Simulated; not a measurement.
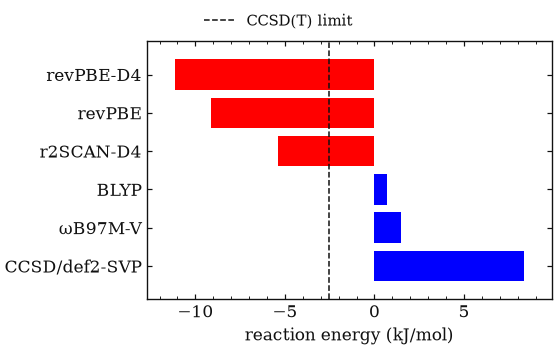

Electronic reaction energy of C₂H₆GeO₂ (C[O][Ge][O]C) [singlet] + CH₄S (CS) → C₂H₆GeOS (C[O][Ge][S]C) [singlet] + CH₄O (CO) (SMILES in brackets) at several levels (functionals in def2-TZVPP unless a basis is named), isolated molecules at PBE0-D4 triple-zeta geometries, minima by their frequencies, no zero-point or thermal terms. The line is frozen-core CCSD(T) at the basis limit (MP2 extrapolated from triple and quadruple zeta, plus CCSD(T) less MP2 in a smaller set). No dispersion term is added to revPBE and BLYP. The distance of CCSD/def2-SVP to the limit includes basis error.

Which level comes closest to the line (CCSD(T) limit), and which misses most?

Answer. Closest r2SCAN-D4 (−5.4 kJ/mol), against −2.5 kJ/mol; farthest CCSD/def2-SVP (8.3 kJ/mol).

Give the values.

Answer.
| level | kJ/mol | less CCSD(T) limit |
| --- | --- | --- |
| revPBE-D4 | −11.1 | −8.6 |
| revPBE | −9.1 | −6.6 |
| r2SCAN-D4 | −5.4 | −2.9 |
| BLYP | 0.7 | 3.2 |
| ωB97M-V | 1.5 | 4.0 |
| CCSD/def2-SVP | 8.3 | 10.8 |
| CCSD(T) limit | −2.5 | 0.0 |

Note: no scalar relativity up to krypton; outer-core shells are correlated without core-valence functions, which makes the correlated values less sure; one conformer of each flexible molecule.
